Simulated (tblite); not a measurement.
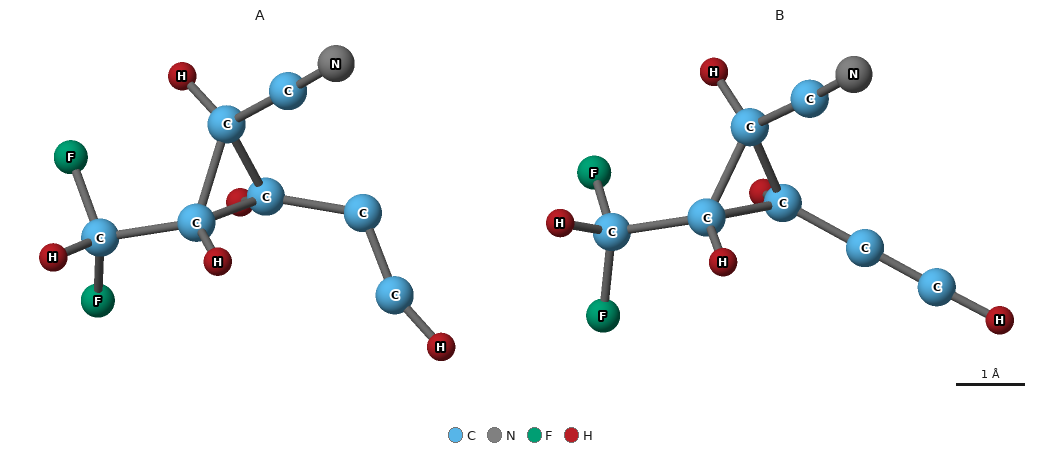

Two geometries of C$_{7}$H$_{5}$F$_{2}$N (charge +1, multiplicity 2), drawn at one scale. One is the start of a relaxation, the other its converged end. Style: ball-and-stick. Shown at a tilt.

Computed with GFN2-xTB geometry optimisation, gas phase in tblite 0.8.0. 

Which one is relaxed?

Answer. Structure B is the relaxed one. After 82 geometry steps the energy has fallen by 42.1 kcal/mol. The atom that moves furthest after the best rigid fit is an H atom (0.72 Å). Largest moves by element: H 0.72 Å, C 0.58 Å, F 0.58 Å, N 0.21 Å. Near-neighbour distances that change, for instance: C–C 1.329 → 1.216 Å, C–C 1.469 → 1.397 Å, C–F 1.398 → 1.338 Å, C–C 1.520 → 1.478 Å. Bond angles that change, for instance: C–C–C 121.7° → 179.8°, C–C–H 159.6° → 178.7°, C–C–C 112.7° → 121.7°. Groups turn about C–C by about 25°.

The GFN2-xTB geometry optimisation behind this (15 atoms in its input) needed 0.64 s on one thread of Arm Neoverse V1, with a peak memory of 0.18 GiB. The host was shared with other jobs.
